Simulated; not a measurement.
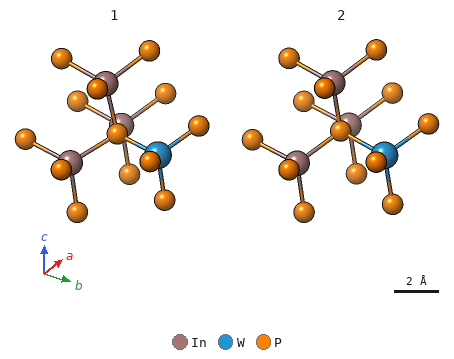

Two geometries of a defect cell of composition In$_{31}$WP$_{32}$ (cell charge −1), drawn at one scale. One is the start of a relaxation, the other its converged end. The picture is a ball-and-stick view of the atoms within 4.2 Å of the atom that moves most (axes of the cell of the calculation (origin shifted)), seen from a free direction.

The calculation used DFT, PBEsol, PAW, plane waves. (plane-wave cutoff 420 eV; k-point mesh 1 × 1 × 1; mesh shifted by (0.25, 0.25, 0.25); collinear spin; atoms relaxed in a fixed cell; force threshold 0.03 eV/Å; at most 80 steps)

**Which geometry has the lower energy?**

Structure 1 is the relaxed one. The atoms of the start lie slightly off their symmetric places, so part of the fall in energy undoes that. The largest move is that of a P atom, 0.25 Å along [2 2 −3]. By element the largest moves are P 0.25 Å, In 0.10 Å, W 0.03 Å. The lattice vectors keep their values. Some distances before and after: P–W 2.561 → 2.320 Å, P–W 2.526 → 2.350 Å, In–P 2.515 → 2.578 Å, In–P 2.504 → 2.552 Å. Bond angles that change, for instance: In–P–W 107.6° → 114.9°, P–In–P 108.3° → 115.0°, In–P–In 111.3° → 104.7°. After 3 geometry steps the energy has fallen by 1.429 eV per cell of the calculation. Largest force component: 1.6 eV/Å at the start, 0.018 eV/Å at the end. The program noted that the starting moments weren't kept.

Limits of the set-up: the cell is charged, on a uniform background, and energies carry no finite-size correction.

Cost: the PBEsol relaxation behind this (64 atoms in its input) took 6.3 s (wall time) on one NVIDIA GB200 GPU, with 8 threads of Arm Neoverse V2. Command: `dft run in.yaml --threads 8 --pin off --max-ram 118750MiB --runs-dir r --events-out ev --progress --plain --backend cuda --devices 0, --max-vram 170GiB`. The host was shared, and the program was a development build.
